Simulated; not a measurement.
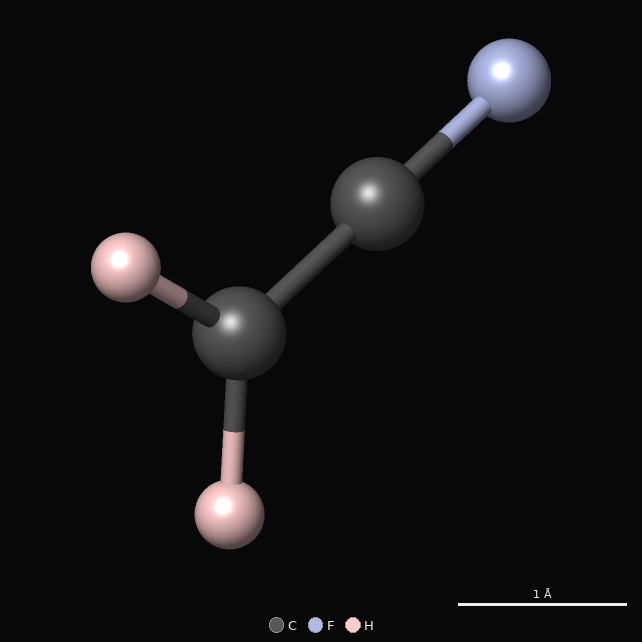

Every bond is drawn as one stick, whatever its order.

Charge +1, singlet. The geometry was computed by an optimisation with PBE-D4/def2-SVP. No frequency run is at hand to confirm it as a minimum.

Which formula does it have?

Answer. C₂H₂F⁺, 5 atoms: 2 carbon, 2 hydrogen and 1 fluorine.

How many bonds of each kind are drawn?

Answer. 2 C–H, 1 C–C, 1 C–F. Sticks follow a distance rule.

Cost: the run behind this (5 atoms in its input) took 3.8 s (wall time) on 2 threads of Arm Neoverse V1. The host was shared, and the program was a development build.
